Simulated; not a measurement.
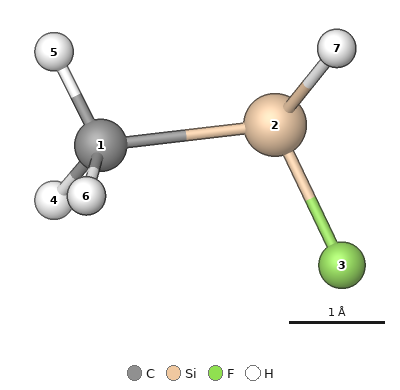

Figure 1. The input geometry (ball-and-stick view, seen at a tilt; atoms are numbered from 1 in the order of the input).

# Single-point calculation, with input and output: CH4FSi

The run: single-point calculation of CH4FSi, multiplicity 2, SMILES C[SiH]F. Method and program: MP2/def2-TZVP, UHF.

The geometry was optimised with wB97X-V/def2-SVP.

### Log
```
Functional definition: HF
  name "HF"
  exchange = exact_x
  correlation = 0
820 factors; integrals over basis functions are off by at most 1.2e-3 eV
mean field evaluation 1: about -11661.7791 eV, gradient 2.4e1 eV
mean field evaluation 2: about -11661.7914 eV, gradient 2.4e1 eV
mean field evaluation 4: about -11664.5876 eV, gradient 2.7e0 eV
mean field evaluation 8: about -11664.6717 eV, gradient 1.5e-1 eV
mean field -11664.67207022 eV, -428.6687919820 hartree, gradient 1.4e-6 eV, S^2 0.753230; 0 other end points of the search recorded, 0 dependent functions left out
7 core orbitals not correlated: weight in the atoms' cores, before any rotation towards them, 1.000 or more for the frozen orbitals, at most 0.000 for the correlated occupied ones
reference -11664.67207022 eV, -428.6687919820 hartree; 10, 9 occupied and 106, 107 virtual orbitals, 820 factors
second order -14.13948976 eV of doubles, -0.00000000 eV of singles
Total energy: -11678.81155999 eV, -429.1884086468 hartree
```

This output came from the following input.

### Input file
```yaml
crystal:
  periodic: [false, false, false]
  atoms:
    - symbol: C
      position_ang: [-0.653323, 0.391623, -0.302239]
    - symbol: Si
      position_ang: [0.927755, -0.598703, -0.107940]
    - symbol: F
      position_ang: [0.640662, -1.836197, 0.924150]
    - symbol: H
      position_ang: [-1.456499, -0.207242, -0.760122]
    - symbol: H
      position_ang: [-0.473032, 1.274187, -0.938264]
    - symbol: H
      position_ang: [-1.001142, 0.739427, 0.686445]
    - symbol: H
      position_ang: [2.015679, 0.236906, 0.497970]
basis:
  gaussian: {orbitals: def2-TZVP}
magnetization: {spin_polarized: true, initial_magnetization: 1}
correlation: {method: mp2, frozen_orbitals: {C: 1, F: 1, H: 0, Si: 5}}
```

Launch command:
```bash
dft run job.yaml --threads 1 --pin off --max-ram 3480MiB --events-out events.jsonl --progress --plain --runs-dir runs
```

### Key numbers

```json
{"quantity": "outcome", "value": "converged"}
{"quantity": "total energy", "value": "−429.188409 hartree"}
{"quantity": "SCF energy", "value": "−428.668792 hartree"}
{"quantity": "MP2 energy", "value": "−429.188409 hartree"}
{"quantity": "correlation energy", "value": "−0.519617 hartree"}
{"quantity": "basis functions", "value": "123"}
{"quantity": "⟨S²⟩", "value": "0.753"}
{"quantity": "SCF solution under orbital rotations", "value": "stable"}
{"quantity": "hardware", "value": "1 thread of Arm Neoverse V2, 24 GiB of memory available, shared host"}
{"quantity": "wall time", "value": "1.7 s"}
{"quantity": "peak memory", "value": "0.2 GiB"}
```
